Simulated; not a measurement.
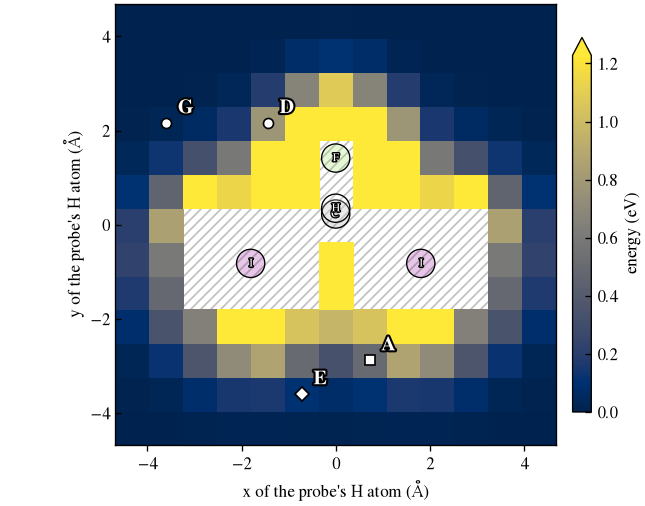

CHFI₂ (SMILES FC(I)I) with the probe H. The probe is moved over the molecule's main plane. The first coordinate is: x of the probe's H atom; the second: y of the probe's H atom. Nothing is relaxed (molecule and probe rigid). The scan uses a 13 × 13 grid; 76 points were computed and 66 follow by symmetry. At 27 points there is no value (left out of the scan, as a rule where atoms come close). Energies are in eV, from the lowest grid point. Energies and slopes of some neighbouring points disagree (a jump in structure or state, or too coarse a mesh). Theory: UHF/def2-SVP.

Drawn: one coloured cell a grid point, labelled circles for the molecule's atoms, projected on the plane, one colour for all values above the top of the scale, hatched blanks where no value was computed, lettered points.

Is A the lowest point of the computed grid?

Answer. No. A lies 0.50 eV above the lowest grid point, which is at x of the probe's H atom = −2.16 Å, y of the probe's H atom = 4.32 Å [nearest 1 F at 3.62 Å].

Rank the lettered points by energy, lowest first.

Answer. G (0.025 eV), E (0.11 eV), A (0.50 eV), D (0.77 eV).

The run behind this (6 atoms in its input) took 5.5 min (wall time) on one thread of Arm Neoverse V2. The command was `dft run input.yaml --threads 1 --pin off --max-ram 2560MiB --backend cpu --events-out ev --progress --plain --runs-dir out`. The host was shared with other jobs. The program was a development build.
